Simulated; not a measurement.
A series of calculations on C5H8

### Relaxation

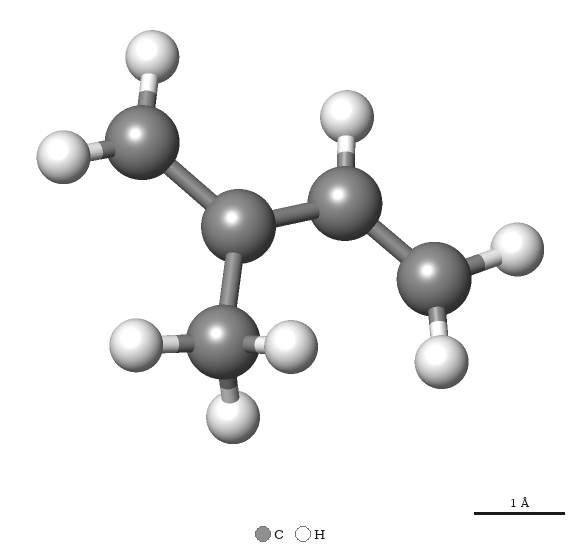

Starting structure of C$_{5}$H$_{8}$. The picture is a ball-and-stick view, seen at a tilt.

The run was meant to prepare an end point of a later path (hydrogen shift) calculation, from a guessed geometry; whether the relaxed structure still is that end point isn't judged here.

All numbers below come from an electronic-structure code, RKS BLYP/def2-mTZVP.

The input:
```yaml
crystal:
  periodic: [false, false, false]
  atoms:
    - { symbol: C, position_ang: [-1.925, 0.0146, -0.4091] }
    - { symbol: C, position_ang: [-0.9886, 0.4846, 0.3737] }
    - { symbol: C, position_ang: [0.3869, 0.1256, 0.257] }
    - { symbol: C, position_ang: [1.3814, 0.6425, 1.1385] }
    - { symbol: C, position_ang: [0.8658, -0.8267, -0.8322] }
    - { symbol: H, position_ang: [-2.9926, 0.4112, -0.2554] }
    - { symbol: H, position_ang: [-1.7852, -0.6212, -1.2434] }
    - { symbol: H, position_ang: [-1.212, 1.1908, 1.1719] }
    - { symbol: H, position_ang: [1.0187, 1.3312, 1.9764] }
    - { symbol: H, position_ang: [2.3638, 0.379, 1.1114] }
    - { symbol: H, position_ang: [1.9328, -1.0065, -0.7564] }
    - { symbol: H, position_ang: [0.6601, -0.3976, -1.787] }
    - { symbol: H, position_ang: [0.3144, -1.7622, -0.7307] }
basis:
  gaussian: { orbitals: def2-mTZVP }
hamiltonian:
  xc: blyp
relax:
  f_tol: 0.02
  max_steps: 50
```

Run as
```bash
dft run input.yaml --threads 2 --pin off --max-ram 3072MiB --backend cpu --events-out ev --progress --plain --runs-dir out
```

### Where does the relaxation end?

After 5 geometry steps the energy has fallen by 11.6 kcal/mol. Largest force component: 5.9 eV/Å at the start, 0.017 eV/Å at the end. The atom that moves furthest after the best rigid fit is C1 (0.077 Å). By element the largest moves are C 0.077 Å, H 0.054 Å. Among the contacts that change: C3–C4 1.426 → 1.351 Å, C4–H10 1.017 → 1.090 Å, C1–H6 1.149 → 1.089 Å, C4–H9 1.144 → 1.091 Å. Among the angles between lasting bonds that change: C3–C4–H9 116.7° → 121.6°, C4–C3–C5 116.7° → 121.3°, C2–C1–H6 117.5° → 121.2°.

The structure at the end:

```xyz
13

C    -1.9763    0.0709   -0.4187
C    -0.9797    0.4949    0.3807
C     0.4403    0.1270    0.2808
C     1.3302    0.6391    1.1594
C     0.8756   -0.8247   -0.8162
H    -3.0027    0.4023   -0.2662
H    -1.8121   -0.6159   -1.2484
H    -1.2244    1.1839    1.1947
H     1.0231    1.3229    1.9516
H     2.3906    0.3924    1.1161
H     1.9546   -1.0129   -0.7720
H     0.6420   -0.4223   -1.8131
H     0.3591   -1.7922   -0.7339
```

The end point in the same view:

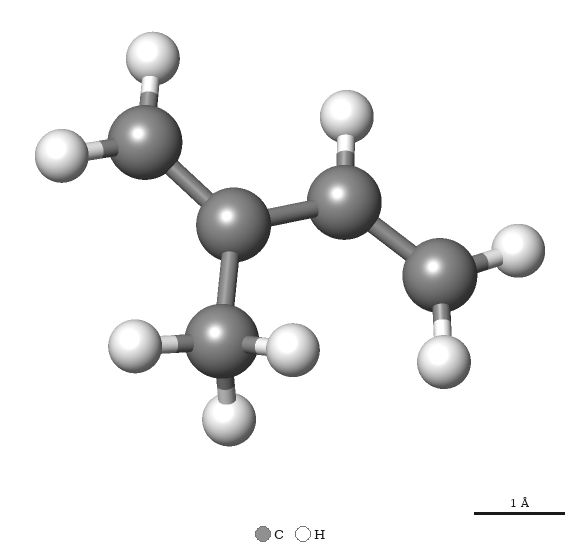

### Relaxation

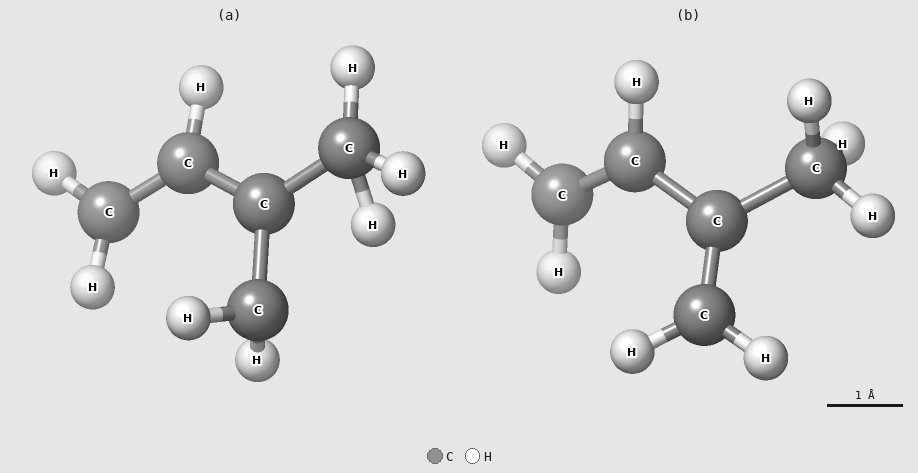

The structure of C₅H₈ before (left) and after (right) a relaxation, at one scale.

The picture is a ball-and-stick view, seen at a tilt.

The run was meant to prepare an end point of a later path (hydrogen shift) calculation, from a guessed geometry; whether the relaxed structure still is that end point isn't judged here.

Method: RKS BLYP/def2-mTZVP.

The input:
```yaml
crystal:
  periodic: [false, false, false]
  atoms:
    - { symbol: C, position_ang: [-1.925, 0.0146, -0.4091] }
    - { symbol: C, position_ang: [-0.9886, 0.4846, 0.3737] }
    - { symbol: C, position_ang: [0.3869, 0.1256, 0.257] }
    - { symbol: C, position_ang: [1.3814, 0.6425, 1.1385] }
    - { symbol: C, position_ang: [0.8658, -0.8267, -0.8322] }
    - { symbol: H, position_ang: [-2.9926, 0.4112, -0.2554] }
    - { symbol: H, position_ang: [-1.7852, -0.6212, -1.2434] }
    - { symbol: H, position_ang: [-1.212, 1.1908, 1.1719] }
    - { symbol: H, position_ang: [1.0187, 1.3312, 1.9764] }
    - { symbol: H, position_ang: [2.3638, 0.379, 1.1114] }
    - { symbol: H, position_ang: [1.84946, 0.5368, 0.1598] }
    - { symbol: H, position_ang: [0.6601, -0.3976, -1.787] }
    - { symbol: H, position_ang: [0.3144, -1.7622, -0.7307] }
basis:
  gaussian: { orbitals: def2-mTZVP }
hamiltonian:
  xc: blyp
relax:
  f_tol: 0.02
  max_steps: 50
output:
  orbitals: {}
```

Command:
```bash
dft run input.yaml --threads 2 --pin off --max-ram 3072MiB --backend cpu --events-out ev --progress --plain --runs-dir out
```

**What changed between the two?**

H9 moves most after the best rigid fit: 1.40 Å. By element the largest moves are H 1.40 Å, C 0.37 Å. Some distances before and after: C3–C5 1.524 → 1.347 Å, C3–C4 1.426 → 1.518 Å, C4–H10 1.017 → 1.102 Å, C1–H6 1.149 → 1.090 Å. Bond angles that change, for instance: H10–C4–H11 62.4° → 108.0°, H9–C4–H11 148.5° → 108.3°, C3–C4–H11 73.1° → 111.7°. Among other motions, groups turn about C2–C3 by about 35°. Over 19 geometry steps the energy falls by 6.306 eV. The largest force component goes from 6 to 0.016 eV/Å.

### Path

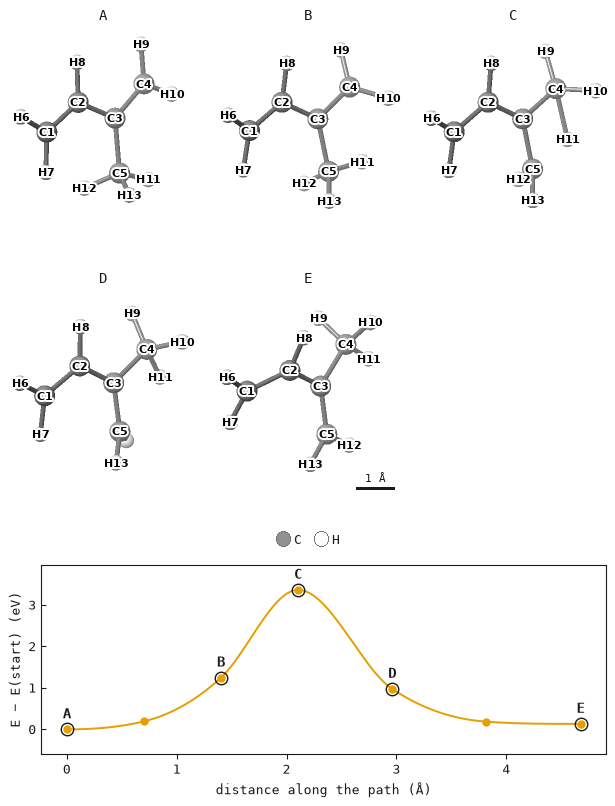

A nudged-elastic-band calculation for C₅H₈. Images are numbered from 0 (start) to 6 (end). Frames A to E are images 0, 2, 3, 4, 6. Style: ball-and-stick. Shown from a free direction.

All numbers below come from RKS BLYP/def2-mTZVP. Settings: 5 movable images; climbing image; force threshold 0.05 eV/Å; iteration limit 60; starting path through a guess of the saddle point.

> What happens along the path, and what is the barrier?

A hydrogen atom shifts from one atom to another. Breaking: C5–H11 (1.10 → 1.50 at the top → 2.64 Å). Forming: C4–H11 (2.62 → 1.49 at the top → 1.10 Å). The energy climbs by 3.36 eV to image 3 and then falls by 3.23 eV, so the end point sits at +0.13 eV. The band converged in 15 iterations. The largest component of the band force went from 24 to 0.036 eV/Å. The climbing image converged on the top of the path. Its vibrational analysis gives one imaginary mode (1812i cm⁻¹), as a transition state must have.

Wall-clock times: BLYP/def2-mTZVP relaxation (2 runs, 13 atoms), 8.3 to 24 s each; BLYP/def2-mTZVP vibrational analysis, 64 s; BLYP/def2-mTZVP path search (13 atoms), 91 s. They ran on 2 threads of Intel Xeon 6975P-C (Granite Rapids). The times give a sense of scale, and aren't a controlled comparison. The hosts were shared with other jobs. The program was a development build.
